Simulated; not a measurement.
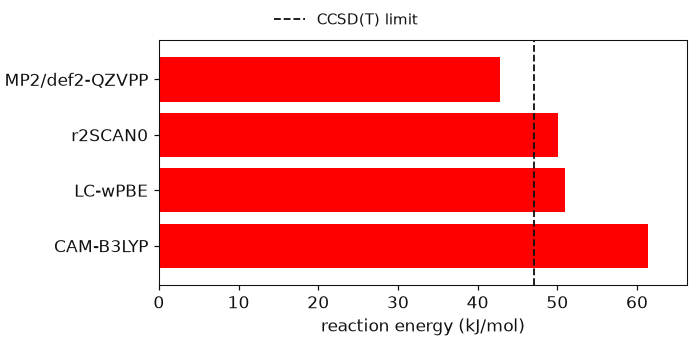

Electronic reaction energy of CH₆FNOSi (CO[SiH](N)F) + HCl (Cl) → CH₆ClNOSi (CO[SiH](N)Cl) + HF (F) (SMILES in brackets) at several levels (functionals in def2-TZVPP unless a basis is named), isolated molecules at PBE0-D4 triple-zeta geometries, minima by their frequencies, no zero-point or thermal terms. The line is frozen-core CCSD(T) at the basis limit (MP2 extrapolated from triple and quadruple zeta, plus CCSD(T) less MP2 in a smaller set). The distance of MP2/def2-QZVPP to the limit includes basis error.

Which level comes closest to the line (CCSD(T) limit), and which misses most?

Closest r2SCAN0 (50.1 kJ/mol), against 47.0 kJ/mol; farthest CAM-B3LYP (61.4 kJ/mol).

What range do the values span, the line included?

From 42.9 kJ/mol (MP2/def2-QZVPP) to 61.4 kJ/mol (CAM-B3LYP).

Caveats: one conformer of each flexible molecule.
